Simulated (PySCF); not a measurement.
```xyz
6
charge 0, multiplicity 1
Te    0.0882    0.1528    0.0000
O    -0.8114   -1.4054    0.0000
H     0.1303    0.2258    1.7270
H     0.1303    0.2258   -1.7270
H     1.7678    0.4189    0.0000
H    -0.5213    1.7404    0.0000
```

The computed structure is the end point of a PBE0/def2-TZVP with core potentials optimisation.

What structure does this define?

It has 6 atoms: 4 hydrogen, 1 oxygen and 1 tellurium (H4OTe). The point group is C2v. Coordination: 1 Te trigonal bipyramidal.

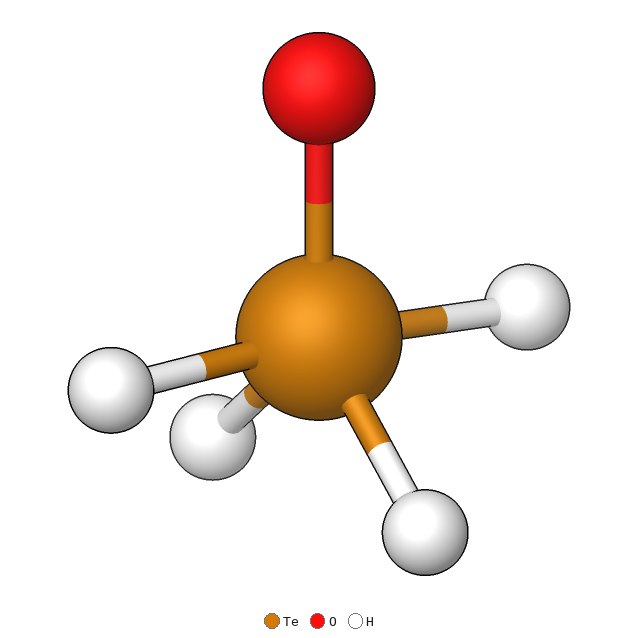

The run behind this (6 atoms in its input) took 46 s on 4 threads (processor not recorded).
